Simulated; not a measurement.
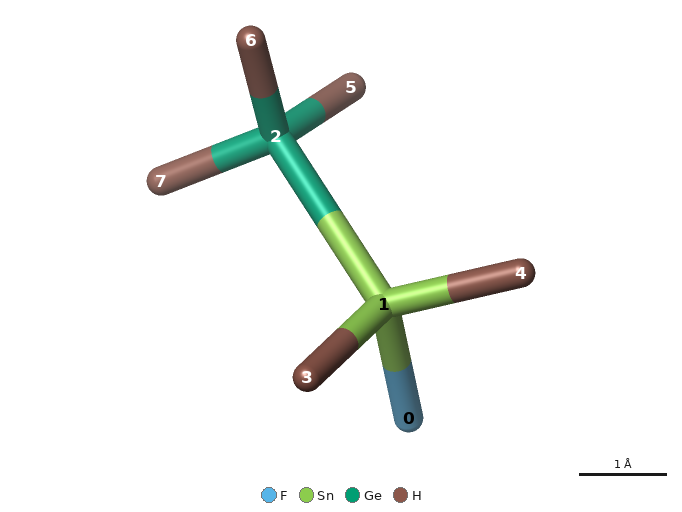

The structure as it stands in the input. Atoms are numbered from 0, in the order of the input.

The calculation was set up as follows.

```yaml
crystal:
  periodic: [false, false, false]
  atoms:
    - {symbol: F, position_ang: [-2.092894, 1.330148, -0.016995]}
    - {symbol: Sn, position_ang: [-0.505493, 0.681447, -0.908890]}
    - {symbol: Ge, position_ang: [0.690233, -0.786966, 0.867308]}
    - {symbol: H, position_ang: [-1.110500, -0.152205, -2.270667]}
    - {symbol: H, position_ang: [0.319110, 2.104534, -1.367463]}
    - {symbol: H, position_ang: [1.051668, 0.071891, 2.085833]}
    - {symbol: H, position_ang: [1.975601, -1.372544, 0.261168]}
    - {symbol: H, position_ang: [-0.235427, -1.933305, 1.294006]}
basis:
  gaussian: {orbitals: def2-SVP}
hamiltonian: {xc: {name: revPBE}, dispersion: d4}
md: {timestep: 0.5 fs, n_steps: 30, ensemble: nvt_nose_hoover, temperature: 500, initial_velocities: maxwell_boltzmann, seed: 751}
```

It was started with:

```sh
dft run in.yaml --threads 4 --pin off --events-out ev --progress --plain --max-ram 10444MiB
```

Output (its end):

```
mean field -65134.67034225 eV, -2393.6549852126 hartree, gradient 8.9e-5 eV, S^2 0.000000; 1 other end points of the search recorded, 0 dependent functions left out
the calculation of the forces begins
reference -65134.67039616 eV, -2393.6549871936 hartree; 34, 34 occupied and 63, 63 virtual orbitals, 1080 factors
md step    30: t =    15.00 fs  T =   282.0 K  F+E_penalty+E_count = -65135.02539846 eV  E_kin = 0.218696 eV  conserved = -65134.80812840 eV  (26 SCF iters, 3 dispersion substeps)
Total energy: -65135.02545237 eV, -2393.6680352686 hartree
Atom 0 at    -2.163576     1.396833     0.013706 Å, force     0.766829    -0.612058    -0.424696 eV/Å
Atom 1 at    -0.499851     0.673334    -0.915837 Å, force    -1.231268     0.464874    -0.367143 eV/Å
Atom 2 at     0.698447    -0.795878     0.865832 Å, force     0.934409     0.744114    -0.165636 eV/Å
Atom 3 at    -1.097907    -0.095431    -2.445272 Å, force     0.289603     0.356190     0.708738 eV/Å
Atom 4 at     0.256536     2.222060    -1.144135 Å, force     0.173318    -0.163011    -0.163240 eV/Å
Atom 5 at     0.902750     0.181529     2.024847 Å, force    -0.007243     0.284713     0.348871 eV/Å
Atom 6 at     2.124799    -1.323515     0.555337 Å, force    -0.035836     0.027557    -0.302895 eV/Å
Atom 7 at    -0.109799    -1.925487     1.357941 Å, force    -0.889813    -1.102377     0.366001 eV/Å
Dipole moment:     0.507563    -0.321122    -0.184842 e Å
```

Self-consistency was reached.

The run behind this (8 atoms in its input) took 13 s (wall time) on 4 threads of Intel Xeon 6975P-C. The host was shared, so the time is rough. The program was a development build.
